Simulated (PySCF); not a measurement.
# MoO₂: singlet, from a bent start

Where does singlet MoO₂ go from a bent start, is the end point a minimum, and what are its modes, charges and moments?

Computed with PySCF 2.14.0. Level: PBE0, basis Mo def2-TZVP with ECP28, O def2-TZVP, scalar-relativistic core potentials, no spin–orbit coupling, density fitting.

## Step 1: Where the work starts

3 atoms, charge 0, spin multiplicity 1.

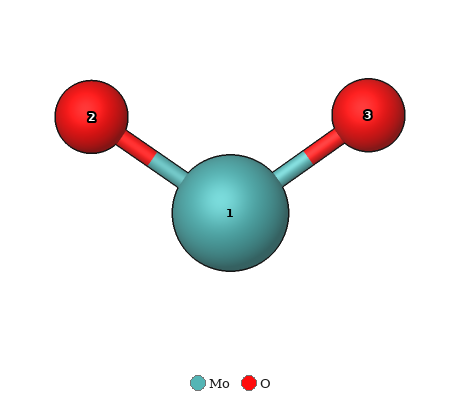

Start geometry, drawn with molybdenum teal, oxygen red; atoms are numbered from 1 in the order of the file.

```xyz
3
charge 0 multiplicity 1
Mo    0.0000    0.0000   -0.2514
O     1.4581    0.0000    0.7696
O    -1.4581    0.0000    0.7696
```

## Step 2: Relaxation: bent start, singlet

The steps below are one call of a driver around PySCF. For each, scf.py gives the equivalent set-up of the SCF; relaxations use the driver's own optimiser. Before each start the driver seeks the lowest SCF state from one or more starting densities and follows internal instabilities, so scf.py alone need not reach the same state.

The program finds C2v symmetry in the start, which this walk keeps. The walk stops when the largest gradient is under 0.0003 Eh/bohr and the energy has settled too.

scf.py

```python
from pyscf import gto, scf, dft
mol = gto.M(atom='''
Mo     0.000000     0.000000    -0.251446
O      1.458100    -0.000000     0.769554
O     -1.458100     0.000000     0.769554''',
    basis={'Mo': 'def2-TZVP', 'O': 'def2-TZVP'},
    ecp={'Mo': 'def2-TZVP'},
    charge=0, spin=0)
mf = dft.RKS(mol, xc='PBE0')
mf.grids.atom_grid = (50, 194)
aux = {'Mo': 'def2-universal-JKFIT', 'O': 'def2-universal-JKFIT'}
mf = mf.density_fit(auxbasis=aux)
mf.kernel()
```

The optimiser's trace:

| step | energy (Eh) | change (kJ/mol) | largest symmetric gradient (Eh/bohr) |
| --- | --- | --- | --- |
| 0 | -218.505539 | 0.00 | 0.10947 |
| 1 | -218.525469 | -52.33 | 0.05353 |
| 2 | -218.529264 | -62.29 | 0.00765 |
| 3 | -218.529426 | -62.72 | 0.00093 |
| 4 | -218.529435 | -62.74 | 0.00039 |
| 5 | -218.529435 | -62.74 | 0.00003 |

The walk needed 6.3 s of wall time on 4 threads, shared host.

Positions (Å) and forces (eV/Å) along the way:

```
step 0
Mo   0.000   0.000  -0.251   0.000   0.000   5.629
O    1.458   0.000   0.770  -3.990   0.000  -2.814
O   -1.458   0.000   0.770   3.990   0.000  -2.814
step 1
Mo   0.000   0.000  -0.181   0.000   0.000  -2.753
O    1.371   0.000   0.734   0.720   0.000   1.376
O   -1.371   0.000   0.734  -0.720   0.000   1.376
step 3
Mo   0.000   0.000  -0.252   0.000   0.000   0.048
O    1.311   0.000   0.770   0.039   0.000  -0.024
O   -1.311   0.000   0.770  -0.039   0.000  -0.024
step 5
Mo   0.000   0.000  -0.249   0.001   0.000   0.001
O    1.316   0.000   0.768  -0.001   0.000  -0.001
O   -1.316   0.000   0.768   0.000   0.000   0.000
```

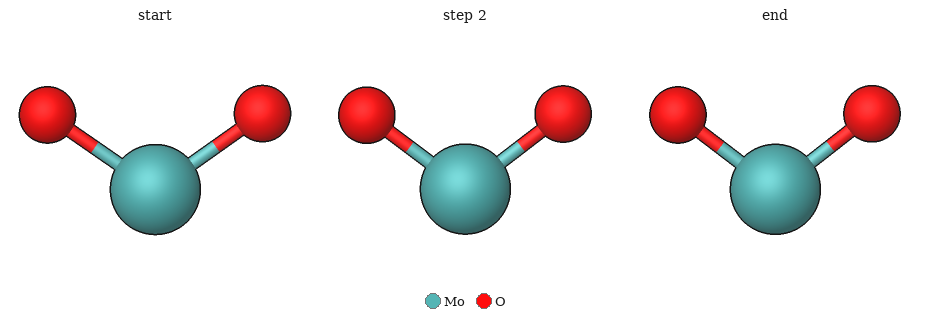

Start and end of the relaxation, with a step between.

After 5 steps and 62.7 kJ/mol it ends at C2v: Mo–O 1.663 Å (×2); O–Mo–O 104.6°.

## Step 3: Frequencies

The point is checked on the finer grid, and tightened if its gradient asks for it. The Hessian and the dipole derivatives come from central differences of analytic gradients, with steps of 0.01 bohr.

scf.py, as its differences from that of step 2:

```diff
@@ -3,3 +3,3 @@
-Mo     0.000000     0.000000    -0.251446
-O      1.458100    -0.000000     0.769554
-O     -1.458100     0.000000     0.769554''',
+Mo     0.000000    -0.000000    -0.250160
+O      1.315807    -0.000000     0.766256
+O     -1.315807     0.000000     0.766256''',
@@ -10 +10 @@
-mf.grids.atom_grid = (50, 194)
+mf.grids.atom_grid = (75, 302)
```

The driver hands on the density of the step before, so the log starts near convergence.

Log of the central SCF (cycles and frontier levels):

```text
init E= -218.529488409987
  HOMO = -0.219825999697981  LUMO = -0.131113013221806  gap/eV = 2.41400
cycle= 1 E= -218.529488388944  delta_E= 2.1e-08  |g|= 0.000344  |ddm|= 0.000212
  HOMO = -0.219831563387942  LUMO = -0.131118300335069  gap/eV = 2.41401
cycle= 2 E= -218.529488125149  delta_E= 2.64e-07  |g|= 0.00122  |ddm|= 0.00074
  HOMO = -0.219825692577178  LUMO = -0.131112306091775  gap/eV = 2.41401
cycle= 3 E= -218.529488411845  delta_E= -2.87e-07  |g|= 1.35e-05  |ddm|= 0.000577
  HOMO = -0.219826541861018  LUMO = -0.13111323047384  gap/eV = 2.41401
cycle= 4 E= -218.529488411873  delta_E= -2.82e-11  |g|= 7.34e-06  |ddm|= 1.08e-05
  HOMO = -0.219825618530479  LUMO = -0.131112247825011  gap/eV = 2.41401
Extra cycle  E= -218.52948841175  delta_E= 1.23e-10  |g|= 2.73e-05  |ddm|= 1.84e-05
converged SCF energy = -218.52948841175
```

The whole step took 12 s.

Geometry: C2v; Mo–O 1.663 Å (×2); O–Mo–O 104.6°.

Harmonic modes (main isotopes):

```
symmetry  ω (cm⁻¹)  IR (km/mol)  μ (u)
      a1       364         11.4  17.79
      b2      1015          249  18.64
      a1      1080          186  17.88
```

All wavenumbers are real: a minimum.

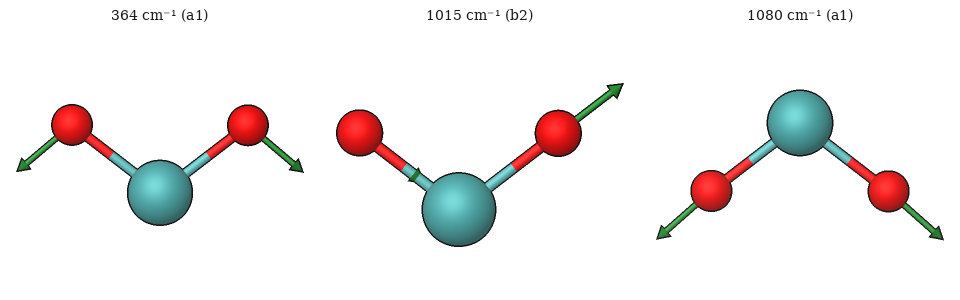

How the atoms move in 3 of the modes.

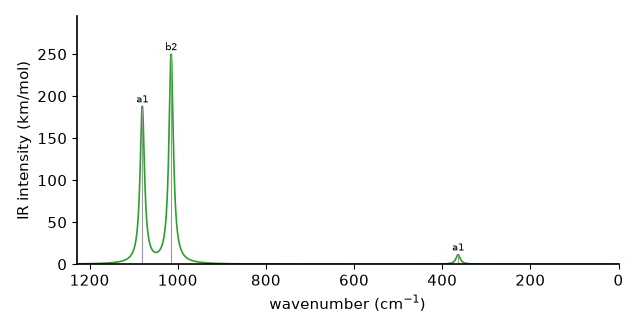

The harmonic infrared spectrum (widths in cm⁻¹). Lines are broadened to a width of 12 cm⁻¹ (Lorentzian).

Properties at this point:

```
Dipole moment                                                   : 4.24 D
Highest occupied level                                          : -5.98 eV
Lowest empty level                                              : -3.57 eV
Rotational constants                                            : 0.6767, 0.3044, 0.2099 cm⁻¹
Zero-point energy                                               : 14.7 kJ/mol
Principal polarisabilities                                      : 53.2, 73.6, 74.0 bohr³
Atomisation energy without zero-point energy                    : 1018 kJ/mol
Principal traceless quadrupole moments about the centre of mass : -3.39, -1.28, 4.67 D Å
Entropy at 298.15 K and 1 bar                                   : 265.9 J/(mol K)
Heat capacity Cp at 298.15 K                                    : 42.5 J/(mol K)
Enthalpy at 298.15 K above 0 K                                  : 10.99 kJ/mol
Rotational symmetry number                                      : 2
```

Populations by atom (charges in e):

```json
{"atom": "Mo1", "Mulliken": "1.04", "Löwdin": "0.52", "polar tensor": "1.45", "Mayer order to Mo1": "–"}
{"atom": "O2,3", "Mulliken": "-0.52", "Löwdin": "-0.26", "polar tensor": "-0.73", "Mayer order to Mo1": "2.16"}
```

Outer orbital energies (eV). occupied: -26.01, -12.48, -12.21, -11.27, -10.84, -10.79, -9.36, -5.98; empty: -3.57, -3.42, -1.98, -0.77.

Mulliken populations on Mo1 (outside its core potential): s 2.81, p 6.14, d 3.95, f 0.06.

## Step 4: Stability of the closed shell

At the lowest minimum the closed shell is tested against spin polarisation, on the (50, 194) grid. It is unstable: an open-shell solution lies lower. That solution was not followed to a minimum here.

## Step 5: Outcome

| quantity | value |
| --- | --- |
| minimum | singlet, C2v (closed shell, unstable towards spin polarisation) |
| geometry | Mo–O 1.663 Å (×2); O–Mo–O 104.6° |
| wavenumbers (cm⁻¹) | 364 (a1), 1015 (b2), 1080 (a1) |
| dipole moment | 4.24 D |
| highest occupied, lowest empty level | -5.98, -3.57 eV |
| polar-tensor charge of Mo1 | +1.45 e |
| zero-point energy | 14.7 kJ/mol |

In words: The bent start keeps its C2v symmetry and ends in a minimum. In the infrared the band at 1015 cm⁻¹ (b2, stretch) leads. Other starts or spin states, not run here, may lie lower. Spin polarisation would lower this closed shell, so its numbers describe a constrained state.

The search up to here took 22 s.
